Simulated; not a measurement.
**Run report: C₃H₅ (charge +1), molecular dynamics (part 4 of 4)**

The same run, continued: C₃H₅, charge +1; UKS r2SCAN-D4/STO-3G. It belongs to a series of runs on one base structure; here: dynamics from the start.

Geometry of the input (Å):
```
C  -0.4388  0.9414  -0.6506
C  0.3028  0.2851  0.3510
C  0.2486  -1.1201  0.4308
H  -1.0640  0.3715  -1.3754
H  -0.4208  2.0514  -0.7470
H  0.9180  0.8636  1.0627
H  -0.3677  -1.7172  -0.2797
H  0.8219  -1.6757  1.2082
```

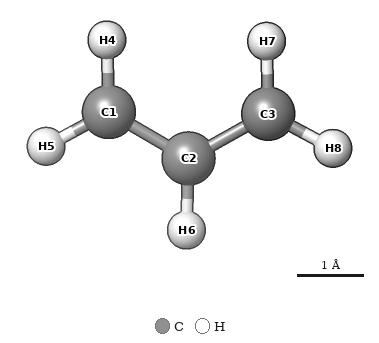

**Figure 1.** The geometry at step 207 of the log (ball-and-stick view, seen at a tilt; atoms are numbered from 1 in the order of the input).

Trajectory as extended XYZ, continued:
```
8
Properties=species:S:1:pos:R:3:forces:R:3 step=159 time_fs=39.8 energy=-3143.01683 temperature=33.6
C    -0.4129    0.9176   -0.6097    0.4135   0.1590  -0.0206
C     0.3189    0.2402    0.3850   -0.1008   0.1071   0.1038
C     0.2307   -1.1600    0.4506   -0.1229   0.3261  -0.6845
H    -1.0449    0.3903   -1.3542   -0.1969  -0.1612   0.0361
H    -0.2945    2.0146   -0.7335   -0.1019   0.1944   0.0044
H     0.9870    0.7897    1.0792   -0.1550  -0.0350  -0.1414
H    -0.4249   -1.7368   -0.2380   -0.1029  -0.0327   0.0435
H     0.8814   -1.7148    1.1309    0.3670  -0.5577   0.6587
8
Properties=species:S:1:pos:R:3:forces:R:3 step=163 time_fs=40.8 energy=-3143.02362 temperature=38.3
C    -0.4110    0.9169   -0.6083    0.2528   0.0262  -0.1526
C     0.3185    0.2380    0.3856   -0.1165   0.1077   0.0069
C     0.2331   -1.1597    0.4506   -0.1994  -0.0573  -0.6778
H    -1.0414    0.3834   -1.3543   -0.1315  -0.0904   0.1082
H    -0.3028    2.0138   -0.7334   -0.0678   0.2304   0.0200
H     0.9863    0.7828    1.0738   -0.0165   0.1004   0.0278
H    -0.4271   -1.7416   -0.2352   -0.0300   0.0782   0.0944
H     0.8773   -1.7294    1.1310    0.3089  -0.3952   0.5731
8
Properties=species:S:1:pos:R:3:forces:R:3 step=168 time_fs=42.0 energy=-3143.02858 temperature=38.9
C    -0.4090    0.9161   -0.6060    0.0561  -0.0073  -0.3133
C     0.3175    0.2358    0.3864   -0.1369   0.0504  -0.0996
C     0.2347   -1.1599    0.4496    0.0616  -0.6884  -0.2927
H    -1.0396    0.3775   -1.3531   -0.0536  -0.0186   0.1837
H    -0.3134    2.0153   -0.7312   -0.0320   0.1810   0.0444
H     0.9846    0.7743    1.0687    0.1524   0.2613   0.2256
H    -0.4281   -1.7481   -0.2302   -0.0243   0.1588   0.0667
H     0.8770   -1.7550    1.1364   -0.0233   0.0628   0.1851
8
Properties=species:S:1:pos:R:3:forces:R:3 step=173 time_fs=43.2 energy=-3143.01998 temperature=38.0
C    -0.4073    0.9152   -0.6038   -0.1151   0.0659  -0.3912
C     0.3154    0.2343    0.3873   -0.1754  -0.1688  -0.2171
C     0.2358   -1.1624    0.4485    0.3251  -1.0312   0.0841
H    -1.0417    0.3764   -1.3479   -0.0286  -0.0229   0.1760
H    -0.3251    2.0170   -0.7287    0.0167   0.1141   0.0698
H     0.9814    0.7659    1.0634    0.3528   0.4411   0.4448
H    -0.4315   -1.7498   -0.2251   -0.0664   0.1453  -0.0126
H     0.8791   -1.7791    1.1404   -0.3091   0.4565  -0.1539
8
Properties=species:S:1:pos:R:3:forces:R:3 step=178 time_fs=44.5 energy=-3143.01855 temperature=39.4
C    -0.4055    0.9141   -0.6022   -0.2359   0.3010  -0.3991
C     0.3136    0.2315    0.3869    0.0948  -0.1485  -0.0257
C     0.2374   -1.1667    0.4475    0.3558  -1.0602   0.2382
H    -1.0451    0.3750   -1.3381   -0.0571  -0.0603   0.0860
H    -0.3364    2.0221   -0.7254    0.0549  -0.0945   0.0995
H     0.9848    0.7637    1.0629    0.2614   0.3634   0.3595
H    -0.4387   -1.7473   -0.2205   -0.0834   0.0898  -0.0743
H     0.8766   -1.7944    1.1426   -0.3905   0.6094  -0.2841
8
Properties=species:S:1:pos:R:3:forces:R:3 step=183 time_fs=45.8 energy=-3143.02627 temperature=55.8
C    -0.4044    0.9140   -0.6009   -0.2908   0.5590  -0.3254
C     0.3124    0.2283    0.3862    0.4990  -0.0579   0.3063
C     0.2390   -1.1729    0.4462    0.0519  -0.7098   0.0379
H    -1.0512    0.3753   -1.3266   -0.0979  -0.0979  -0.0263
H    -0.3440    2.0292   -0.7191    0.0751  -0.3376   0.1110
H     0.9926    0.7635    1.0675   -0.0019   0.1509   0.0911
H    -0.4493   -1.7427   -0.2190   -0.0350   0.0453  -0.0733
H     0.8672   -1.7994    1.1392   -0.2004   0.4479  -0.1214
8
Properties=species:S:1:pos:R:3:forces:R:3 step=188 time_fs=47.0 energy=-3143.02777 temperature=57.4
C    -0.4044    0.9142   -0.6006   -0.3216   0.6318  -0.1972
C     0.3115    0.2249    0.3861    0.7464  -0.0654   0.4746
C     0.2404   -1.1815    0.4448   -0.4139   0.0623  -0.3711
H    -1.0601    0.3764   -1.3173   -0.0970  -0.0998  -0.0920
H    -0.3493    2.0338   -0.7100    0.0869  -0.4719   0.0931
H     0.9970    0.7671    1.0701   -0.1934  -0.0437  -0.1035
H    -0.4593   -1.7364   -0.2194   -0.0039  -0.0409  -0.0854
H     0.8536   -1.7965    1.1325    0.1964   0.0276   0.2814
8
Properties=species:S:1:pos:R:3:forces:R:3 step=192 time_fs=48.0 energy=-3143.02483 temperature=56.3
C    -0.4056    0.9146   -0.6001   -0.3945   0.3250  -0.1345
C     0.3117    0.2225    0.3865    0.7376  -0.1538   0.4133
C     0.2410   -1.1882    0.4434   -0.7342   0.5613  -0.6463
H    -1.0715    0.3781   -1.3133    0.0017  -0.0308  -0.0296
H    -0.3505    2.0303   -0.7009    0.0939  -0.2957   0.0473
H     0.9962    0.7711    1.0687   -0.2065  -0.1149  -0.1242
H    -0.4682   -1.7328   -0.2216    0.0702  -0.0599  -0.0459
H     0.8444   -1.7968    1.1294    0.4318  -0.2313   0.5199
8
Properties=species:S:1:pos:R:3:forces:R:3 step=197 time_fs=49.2 energy=-3143.02412 temperature=52.4
C    -0.4091    0.9155   -0.5995   -0.4388  -0.3758   0.0009
C     0.3119    0.2198    0.3876    0.6304  -0.1717   0.2589
C     0.2404   -1.1952    0.4418   -0.7685   0.8269  -0.6470
H    -1.0859    0.3803   -1.3104    0.1329   0.0629   0.0680
H    -0.3523    2.0192   -0.6883    0.1055   0.2116  -0.0332
H     0.9930    0.7780    1.0680   -0.2164  -0.2060  -0.1427
H    -0.4744   -1.7300   -0.2283    0.1504  -0.0789   0.0179
H     0.8418   -1.7995    1.1340    0.4044  -0.2690   0.4773
8
Properties=species:S:1:pos:R:3:forces:R:3 step=202 time_fs=50.5 energy=-3143.02503 temperature=46.2
C    -0.4133    0.9161   -0.5990   -0.3264  -0.7880   0.1577
C     0.3125    0.2160    0.3880    0.4537  -0.1017   0.0483
C     0.2393   -1.2003    0.4391   -0.4692   0.7001  -0.2485
H    -1.0923    0.3847   -1.3121    0.1601   0.0847   0.0972
H    -0.3501    2.0130   -0.6786    0.0914   0.5061  -0.0743
H     0.9890    0.7817    1.0652   -0.1729  -0.2370  -0.1013
H    -0.4797   -1.7242   -0.2350    0.1750  -0.1456   0.0325
H     0.8438   -1.8072    1.1472    0.0882  -0.0186   0.0885
8
Properties=species:S:1:pos:R:3:forces:R:3 step=207 time_fs=51.8 energy=-3143.02343 temperature=42.3
C    -0.4182    0.9159   -0.5979   -0.1205  -0.6614   0.3033
C     0.3126    0.2113    0.3869    0.2801  -0.0222  -0.1454
C     0.2382   -1.2042    0.4365   -0.2085   0.4846   0.1144
H    -1.0960    0.3922   -1.3140    0.0923   0.0356   0.0445
H    -0.3459    2.0162   -0.6689    0.0469   0.3680  -0.0794
H     0.9853    0.7829    1.0587   -0.0960  -0.2289  -0.0184
H    -0.4840   -1.7221   -0.2389    0.1935  -0.1873   0.0445
H     0.8464   -1.8134    1.1593   -0.1879   0.2116  -0.2633
8
Properties=species:S:1:pos:R:3:forces:R:3 step=212 time_fs=53.0 energy=-3143.01780 temperature=45.5
C    -0.4238    0.9150   -0.5976    0.2468  -0.2805   0.5411
C     0.3130    0.2074    0.3853    0.0304  -0.0333  -0.3781
C     0.2362   -1.2078    0.4346   -0.0704   0.3181   0.3667
H    -1.0958    0.3958   -1.3128   -0.0796  -0.0542  -0.1129
H    -0.3360    2.0231   -0.6621   -0.0453   0.0256  -0.0869
H     0.9797    0.7826    1.0524    0.0324  -0.1740   0.1027
H    -0.4888   -1.7265   -0.2397    0.2428  -0.1634   0.0761
H     0.8444   -1.8173    1.1710   -0.3572   0.3618  -0.5087
8
Properties=species:S:1:pos:R:3:forces:R:3 step=216 time_fs=54.0 energy=-3143.01353 temperature=42.3
C    -0.4289    0.9147   -0.5972    0.6036   0.0759   0.7741
C     0.3134    0.2042    0.3841   -0.1203   0.0071  -0.5160
C     0.2348   -1.2103    0.4340   -0.1928   0.3551   0.2821
H    -1.0959    0.3971   -1.3091   -0.2522  -0.1364  -0.2746
H    -0.3268    2.0302   -0.6580   -0.1369  -0.2984  -0.0945
H     0.9786    0.7809    1.0483    0.0815  -0.1523   0.1526
H    -0.4912   -1.7305   -0.2418    0.3048  -0.1241   0.1347
H     0.8375   -1.8134    1.1751   -0.2877   0.2730  -0.4583
8
Properties=species:S:1:pos:R:3:forces:R:3 step=221 time_fs=55.2 energy=-3143.01334 temperature=39.4
C    -0.4345    0.9140   -0.5965    0.7990   0.1170   0.8701
C     0.3134    0.2003    0.3826   -0.1867   0.1293  -0.5807
C     0.2326   -1.2120    0.4327   -0.3714   0.4404   0.1298
H    -1.1014    0.3947   -1.3068   -0.2827  -0.1071  -0.2907
H    -0.3186    2.0312   -0.6524   -0.2163  -0.3942  -0.1234
H     0.9806    0.7779    1.0461    0.0497  -0.1805   0.1272
H    -0.4896   -1.7368   -0.2442    0.3141  -0.0927   0.1467
H     0.8238   -1.8061    1.1777   -0.1058   0.0877  -0.2791
8
Properties=species:S:1:pos:R:3:forces:R:3 step=226 time_fs=56.5 energy=-3143.01976 temperature=50.3
C    -0.4382    0.9139   -0.5949    0.6505  -0.2127   0.6367
C     0.3126    0.1964    0.3803   -0.1224   0.3038  -0.4913
C     0.2291   -1.2126    0.4310   -0.5321   0.4004  -0.0322
H    -1.1106    0.3898   -1.3108   -0.0718   0.0856  -0.0510
H    -0.3159    2.0269   -0.6493   -0.2393  -0.2479  -0.1360
H     0.9837    0.7700    1.0496   -0.0577  -0.2314   0.0206
H    -0.4843   -1.7468   -0.2483    0.3032  -0.0363   0.1473
H     0.8071   -1.8007    1.1798    0.0695  -0.0615  -0.0940
8
Properties=species:S:1:pos:R:3:forces:R:3 step=231 time_fs=57.8 energy=-3143.02444 temperature=43.3
C    -0.4396    0.9142   -0.5931    0.3473  -0.6872   0.2840
C     0.3102    0.1924    0.3767    0.0213   0.4430  -0.3153
C     0.2250   -1.2124    0.4298   -0.6083   0.2469  -0.1138
H    -1.1192    0.3884   -1.3165    0.1618   0.2599   0.2116
H    -0.3175    2.0186   -0.6496   -0.2003   0.0938  -0.1250
H     0.9860    0.7566    1.0531   -0.1383  -0.2211  -0.0600
H    -0.4776   -1.7547   -0.2521    0.2459  -0.0198   0.1082
H     0.7913   -1.7993    1.1829    0.1706  -0.1154   0.0103
8
Properties=species:S:1:pos:R:3:forces:R:3 step=236 time_fs=59.0 energy=-3143.02540 temperature=49.5
C    -0.4388    0.9140   -0.5921    0.0291  -0.8984  -0.0780
C     0.3072    0.1893    0.3725    0.1945   0.5112  -0.1228
C     0.2211   -1.2116    0.4279   -0.5122   0.0360   0.0349
H    -1.1249    0.3894   -1.3228    0.3488   0.3702   0.4171
H    -0.3218    2.0145   -0.6521   -0.1529   0.2716  -0.0929
H     0.9869    0.7411    1.0563   -0.1819  -0.1639  -0.1060
H    -0.4702   -1.7612   -0.2513    0.1024  -0.0733  -0.0333
H     0.7779   -1.8001    1.1887    0.1723  -0.0533  -0.0191
8
Properties=species:S:1:pos:R:3:forces:R:3 step=240 time_fs=60.0 energy=-3143.02635 temperature=37.4
C    -0.4376    0.9136   -0.5925   -0.0459  -0.8636  -0.1498
C     0.3047    0.1867    0.3691    0.3169   0.5890  -0.0075
C     0.2179   -1.2106    0.4266   -0.3657  -0.2044   0.2504
H    -1.1246    0.3904   -1.3220    0.3330   0.3507   0.3906
H    -0.3251    2.0136   -0.6526   -0.1294   0.3069  -0.0787
H     0.9870    0.7279    1.0580   -0.1939  -0.0941  -0.1167
H    -0.4643   -1.7643   -0.2514   -0.0166  -0.1408  -0.1506
H     0.7688   -1.8008    1.1966    0.1016   0.0562  -0.1377
8
Properties=species:S:1:pos:R:3:forces:R:3 step=245 time_fs=61.2 energy=-3143.02924 temperature=40.1
C    -0.4364    0.9126   -0.5934    0.1123  -0.5185   0.0233
C     0.3021    0.1842    0.3656    0.2895   0.5564  -0.0503
C     0.2148   -1.2093    0.4255   -0.3132  -0.5907   0.4016
H    -1.1159    0.3934   -1.3153    0.0776   0.1565   0.1076
H    -0.3322    2.0159   -0.6523   -0.1100   0.1996  -0.0555
H     0.9822    0.7102    1.0565   -0.0350   0.1200   0.0420
H    -0.4629   -1.7689   -0.2526   -0.0179  -0.1254  -0.1595
H     0.7607   -1.8022    1.2063   -0.0033   0.2021  -0.3092
8
Properties=species:S:1:pos:R:3:forces:R:3 step=250 time_fs=62.5 energy=-3143.02367 temperature=39.8
C    -0.4350    0.9101   -0.5942    0.3521   0.0733   0.2417
C     0.3011    0.1818    0.3634    0.0947   0.4794  -0.2450
C     0.2127   -1.2082    0.4250   -0.4483  -0.8671   0.3006
H    -1.1043    0.3927   -1.3082   -0.2202  -0.0640  -0.2226
H    -0.3404    2.0228   -0.6530   -0.1138  -0.1451  -0.0202
H     0.9715    0.6971    1.0546    0.2408   0.3720   0.3141
H    -0.4619   -1.7751   -0.2566    0.0791  -0.0318  -0.0689
H     0.7509   -1.7970    1.2134    0.0157   0.1833  -0.2996
```

Results in brief:

| quantity | value |
| --- | --- |
| outcome | finished |
| mean temperature over the second half | 41 K |
| trajectory | 250 steps, 62.5 fs |
| ensemble | nvt_langevin |
| temperature in the input | 50.0 K |
| time step | 0.25 fs |
| potential energy (last step) | −3143.0237 eV |
| mean-field energy (last step) | −3143.0049 eV |
| largest force (length of the vector) (last step) | 1.021 eV/Å |
| hardware | 1 thread of Arm Neoverse V1, 24 GiB of memory available, shared host |
| wall time | 8.4 min |
| peak memory | 0.13 GiB |

So short a trajectory is not equilibrated. The logged temperature at the start can lie below the typed one, since it is counted over all degrees of freedom.
